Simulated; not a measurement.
## Electronic structure of B2Cl2GeH4 in real space

The calculation's input:

```
basis:
  gaussian:
    orbitals: def2-TZVPD
crystal:
  periodic: [false, false, false]
  atoms:
    - {symbol: B, position_ang: [0.782596, -0.238715, -0.806303]}
    - {symbol: B, position_ang: [-0.749774, -0.430125, -0.122001]}
    - {symbol: Cl, position_ang: [-2.144790, 0.734151, -0.505191]}
    - {symbol: Cl, position_ang: [0.842803, 3.041437, -0.520769]}
    - {symbol: Ge, position_ang: [0.055843, 1.513057, 0.873662]}
    - {symbol: H, position_ang: [-0.996481, -1.214325, 0.751958]}
    - {symbol: H, position_ang: [1.022648, 0.469647, -1.740780]}
    - {symbol: H, position_ang: [-0.272355, -1.019229, -1.193717]}
    - {symbol: H, position_ang: [1.621021, -0.969528, -0.341709]}
hamiltonian:
  xc: {name: PBE0}
output: {forces: true, orbitals: {seedname: orbitals}}
```

Launched as:

```sh
dft run input.yaml --threads 2 --pin off --max-ram 4350MiB --events-out events.jsonl --progress --plain --runs-dir runs
```

Geometry: B3LYP-D3(BJ)/def2-SVP.

Level of theory: isolated molecule in a Gaussian basis; Kohn-Sham density functional theory, functional PBE0.

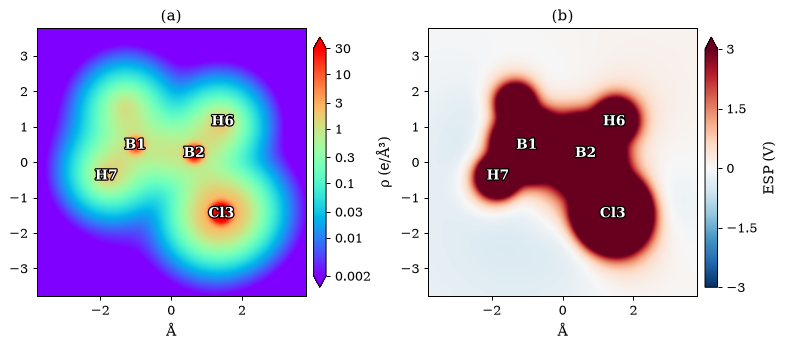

Figure 1. (a) electron density; (b) electrostatic potential on the plane of atoms Cl3, B2 and H6.

### What does the map show?

The section cuts through B, Cl and H sites.
B–B (1.69 Å): ρ is about 0.89 e/Å³ halfway.
B–Cl (1.86 Å): ρ is about 1.1 e/Å³ halfway.
B–H (1.20 Å): ρ at the midpoint is about 1.2 e/Å³.
In this plane, outside the dense part of the molecule, the potential is most negative (−0.4 V) near H7.

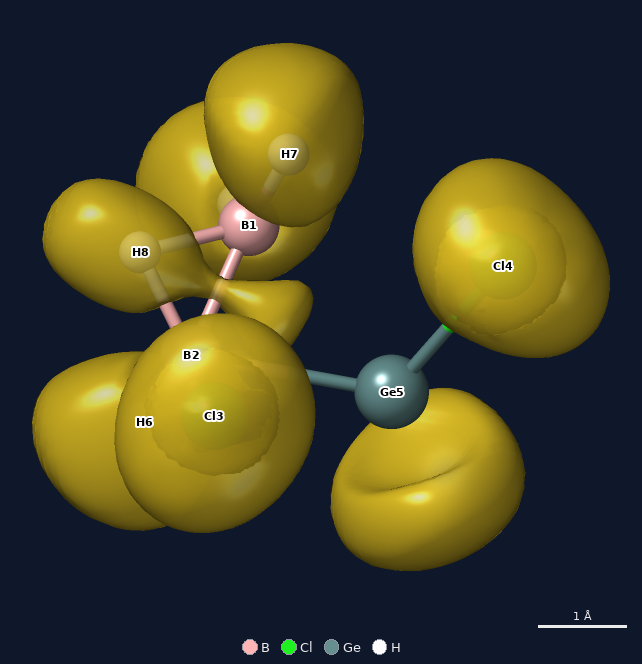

Figure 2. Isosurface of the ELF at 0.8 (yellow), seen at a tilt. Core shells and regions of very low density are left out.

### Describe the localisation domains.

The surface consists of four regions around hydrogen nuclei, one region on Cl in which the atom's valence shell and bonds are merged, one lobe on Ge, pointing away from the bonds (lone pairs) and one region wrapped around Cl (its valence shell). Along the contacts the grid gives the following. B–B (1.69 Å): the ELF peaks at about 0.85 between the atoms: a shared electron pair. B–Cl (1.86 Å): the ELF peaks at about 0.90 between the atoms, as expected for a shared but strongly polarised pair.

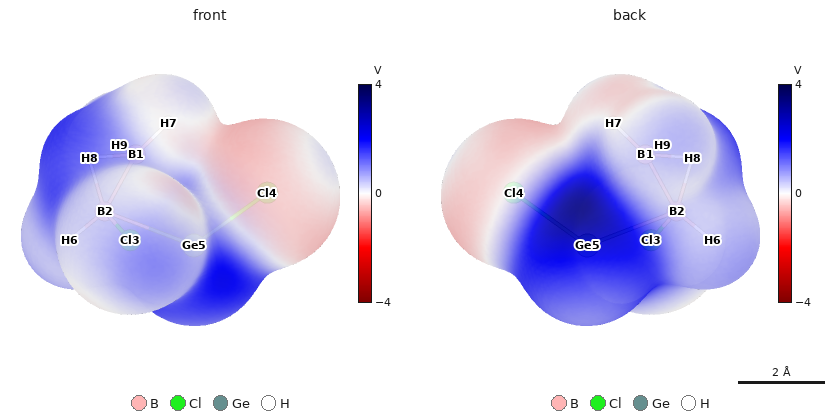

Figure 3. The molecular electrostatic potential painted on the density surface at 0.004 e/bohr³, seen from the front and from behind; the colour scale runs from red (negative) to blue (positive).

### Describe the electrostatic potential map.

The most negative region (about −0.5 V, or −12 kcal/mol for a unit charge) lies over Cl4, the most positive (about +3.1 V, or +71 kcal/mol for a unit charge) over Ge5. Cl3 shows a σ-hole: about +0.8 V, or +18 kcal/mol for a unit charge at the tip opposite its bond, against about +0.4 V, or +9 kcal/mol for a unit charge on its flanks. Cl4 shows a σ-hole: about +0.2 V at the tip opposite its bond, against about −0.4 V, or −9 kcal/mol for a unit charge on its flanks.

### What dipole moment does the calculation give?

Its dipole moment is 1.74 D.

The run behind this (9 atoms in its input) took 17 s on 2 threads of Intel Xeon Platinum 8488C (Sapphire Rapids). The host was shared, and the program was a development build.
